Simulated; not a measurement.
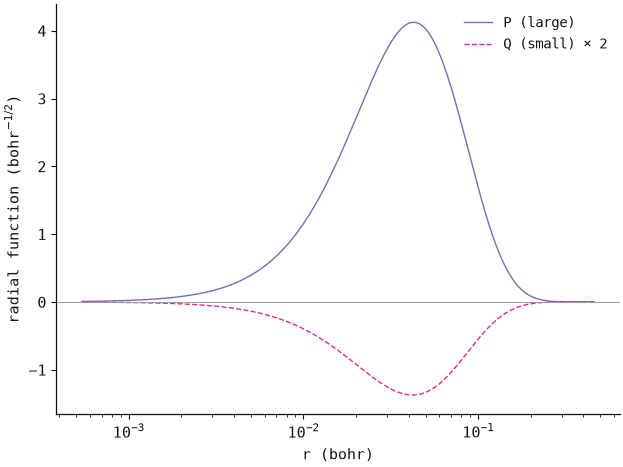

System: the Np⁷⁹⁺ ion, configuration [Ne] 3s2 3p2 (3p1/2: 2). Level of theory: Dirac Kohn-Sham, exchange-only PBE, spin-unpolarised, spherical densities, finite nucleus. Computed with the in-house radial solver.

The plot shows the large and small radial components of one occupied spinor.

### Which spinor (n, l, j) is it?

It is 2p3/2. The spinor has κ = −2: the large component has l = 1 and 0 radial nodes, the small one has l = 2. The small component carries 2.7 % of the norm; ⟨r⟩ = 0.0545 bohr and the eigenvalue is −24.76 keV. The nodes of P give n − l − 1 and its extent picks the shell; Q has as many nodes as P for κ < 0 and one more for κ > 0.

Run time: the run behind this took 0.05 s of wall time on one thread (processor not recorded).
